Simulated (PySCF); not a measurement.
**Geometry relaxation, with input and output: CH4Al (charge −1)**

CH4Al, charge −1, computed with PBE0-D3(BJ)/ma-def2-SVP geometry optimisation, gas phase (PySCF 2.14.0).

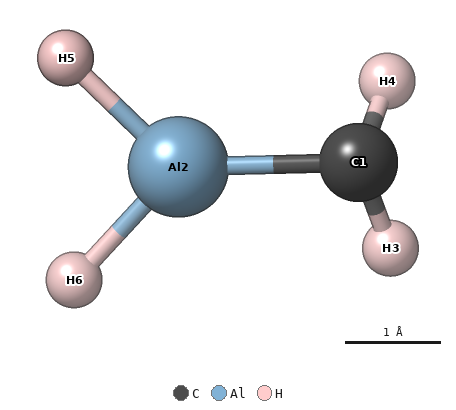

Figure 1. The structure as given in the input (ball-and-stick view, seen on its broad side; atoms are numbered from 1 in the order of the input). Sticks mark near contacts.

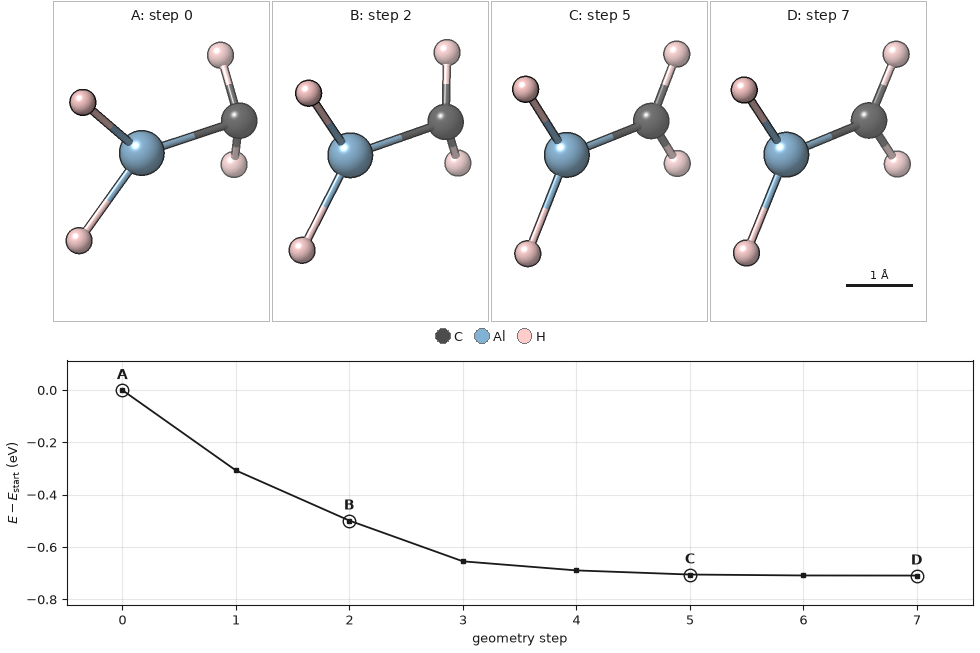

Figure 2. Frames of the relaxation (ball-and-stick view, seen at a tilt) above the curves, on which the letters mark them (steps are counted from 0).

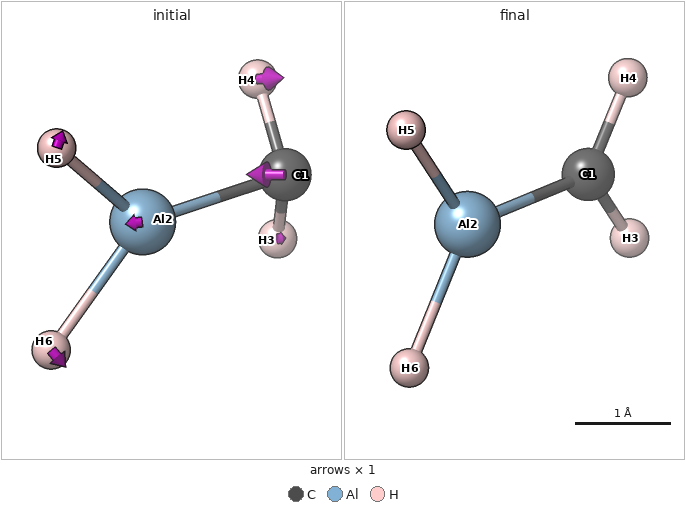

Figure 3. Before (left) and after (right) the relaxation, at one scale (ball-and-stick view, seen at a tilt). The pink arrows give the displacements, at true length. C1 moves most after the best rigid fit: 0.45 Å. Largest moves by element: C 0.45 Å, H 0.34 Å, Al 0.19 Å. Among the contacts that change: C1–Al2 1.904 → 1.849 Å, Al2–H6 1.659 → 1.633 Å, Al2–H5 1.653 → 1.633 Å, C1–H3 1.121 → 1.102 Å. Among the angles that change: Al2–C1–H4 103.5° → 124.3°, Al2–C1–H3 103.5° → 124.0°, H5–Al2–H6 91.7° → 112.2°. Over 7 geometry steps the energy falls by 0.709 eV. Largest force component: 1.1 eV/Å at the start, 0.01 eV/Å at the end. (Atoms are counted from 1 in the order of the input.)

These pictures come from the run below.

**Input file**
```
{"job": {"xc": "PBE0", "basis": "ma-def2-SVP", "d3": "d3bj", "grid": 1, "kind": "geom"}, "charge": -1, "multiplicity": 1}
C      0.021144     0.039106    -1.035777
Al     0.066137    -0.002129     0.867269
H     -0.130024    -1.035334    -1.317385
H     -0.971335     0.512064    -1.264333
H     -0.263838     1.104979     2.049158
H      0.363531    -1.186669     1.989775
```

The first line tells a small driver script what to run in PySCF; the rest is the geometry in Å.

Launched with:
```bash
OMP_NUM_THREADS=1 python <driver script> task.json out
```

**Output**
```
step   0  E = -282.61297186  max force = 0.020664
step   1  E = -282.62424623  max force = 0.015960
step   2  E = -282.63129396  max force = 0.015080
step   3  E = -282.63701593  max force = 0.008479
step   4  E = -282.63829080  max force = 0.006253
step   5  E = -282.63887014  max force = 0.002655
step   6  E = -282.63899978  max force = 0.000850
step   7  E = -282.63901366  max force = 0.000197
optimisation converged
```

**Trajectory as extended XYZ (Å, eV, eV/Å), 8 frames, from step=0 to step=7**
```
6
Properties=species:S:1:pos:R:3:forces:R:3 step=0 energy=-7690.29067
C     0.0211    0.0391   -1.0358   -1.0626  -0.6607   0.9875
Al    0.0661   -0.0021    0.8673   -0.2371  -0.0782   0.5232
H    -0.1300   -1.0353   -1.3174    0.4187   0.2118  -0.2595
H    -0.9713    0.5121   -1.2643    0.5346   0.3735  -0.3282
H    -0.2638    1.1050    2.0492   -0.0128   0.4560  -0.4523
H     0.3635   -1.1867    1.9898    0.3592  -0.3024  -0.4706
6
Properties=species:S:1:pos:R:3:forces:R:3 step=1 energy=-7690.59746
C    -0.0302    0.0172   -0.9454   -0.8207  -0.7699   0.6077
Al    0.0398   -0.0611    0.9322   -0.2066   0.2414   0.3951
H    -0.1124   -1.0042   -1.3761    0.3804   0.0747  -0.2082
H    -0.9425    0.5510   -1.2848    0.3684   0.4603  -0.2066
H    -0.2856    1.1936    1.9601    0.0292   0.0665  -0.2375
H     0.4166   -1.2645    2.0026    0.2493  -0.0731  -0.3503
6
Properties=species:S:1:pos:R:3:forces:R:3 step=2 energy=-7690.78924
C    -0.0882   -0.0261   -0.8885   -0.7754  -0.6395   0.3715
Al   -0.0311   -0.0905    0.9795    0.1131   0.3176   0.1795
H    -0.1111   -1.0146   -1.3952    0.2454   0.1879  -0.1344
H    -0.8817    0.6157   -1.3238    0.3875   0.2023  -0.1244
H    -0.2973    1.2255    1.9301   -0.0570  -0.0076  -0.0810
H     0.4950   -1.2780    1.9867    0.0864  -0.0607  -0.2112
6
Properties=species:S:1:pos:R:3:forces:R:3 step=3 energy=-7690.94494
C    -0.2556   -0.1290   -0.7831   -0.3085  -0.0018  -0.2131
Al   -0.1297   -0.0695    1.0596    0.4360   0.0475  -0.1448
H    -0.1503   -1.0339   -1.4019    0.1799  -0.1803   0.1211
H    -0.6675    0.6657   -1.4218   -0.0779   0.2461   0.0524
H    -0.3373    1.2626    1.9756   -0.1112   0.0069   0.0127
H     0.6260   -1.2639    1.8603   -0.1183  -0.1185   0.1716
6
Properties=species:S:1:pos:R:3:forces:R:3 step=4 energy=-7690.97963
C    -0.2446   -0.1179   -0.8000   -0.3215  -0.0687  -0.0916
Al   -0.0707   -0.0664    1.0423    0.2157   0.0322  -0.0889
H    -0.1316   -1.0365   -1.4028    0.1237   0.0250   0.0556
H    -0.7179    0.6775   -1.4037    0.0855   0.0281   0.0709
H    -0.3454    1.2612    1.9514   -0.0370  -0.0111   0.0160
H     0.5957   -1.2858    1.9014   -0.0664  -0.0055   0.0380
6
Properties=species:S:1:pos:R:3:forces:R:3 step=5 energy=-7690.99540
C    -0.2797   -0.1280   -0.7926   -0.1365  -0.0598  -0.0946
Al   -0.0269   -0.0602    1.0367    0.0191   0.0131  -0.0348
H    -0.1143   -1.0306   -1.4054    0.0591   0.0199   0.0186
H    -0.7197    0.6854   -1.3958    0.0543   0.0007   0.0564
H    -0.3552    1.2640    1.9321    0.0203  -0.0107   0.0443
H     0.5815   -1.2985    1.9138   -0.0164   0.0368   0.0102
6
Properties=species:S:1:pos:R:3:forces:R:3 step=6 energy=-7690.99893
C    -0.3042   -0.1391   -0.7922   -0.0271  -0.0063  -0.0437
Al   -0.0210   -0.0509    1.0324   -0.0175  -0.0238  -0.0215
H    -0.0987   -1.0307   -1.4081    0.0150   0.0048   0.0222
H    -0.7155    0.6835   -1.4007    0.0099   0.0103   0.0198
H    -0.3475    1.2619    1.9463    0.0122   0.0019   0.0053
H     0.5725   -1.2926    1.9110    0.0076   0.0131   0.0179
6
Properties=species:S:1:pos:R:3:forces:R:3 step=7 energy=-7690.99931
C    -0.3091   -0.1415   -0.7934   -0.0015  -0.0008  -0.0071
Al   -0.0235   -0.0534    1.0310   -0.0101  -0.0096  -0.0096
H    -0.0945   -1.0301   -1.4094    0.0029  -0.0056   0.0020
H    -0.7149    0.6849   -1.3997    0.0003   0.0079   0.0052
H    -0.3450    1.2616    1.9441    0.0045   0.0016   0.0022
H     0.5726   -1.2896    1.9160    0.0039   0.0064   0.0074
```

**Results in brief**

```json
{"quantity": "outcome", "value": "converged"}
{"quantity": "total energy", "value": "−282.639014 hartree"}
{"quantity": "point group", "value": "C2v"}
{"quantity": "hardware", "value": "1 CPU thread, shared host"}
{"quantity": "wall time", "value": "4.8 s"}
{"quantity": "peak memory", "value": "0.44 GiB"}
```

Hardware used: one thread of AMD EPYC 7B13. The machine was shared with other jobs.
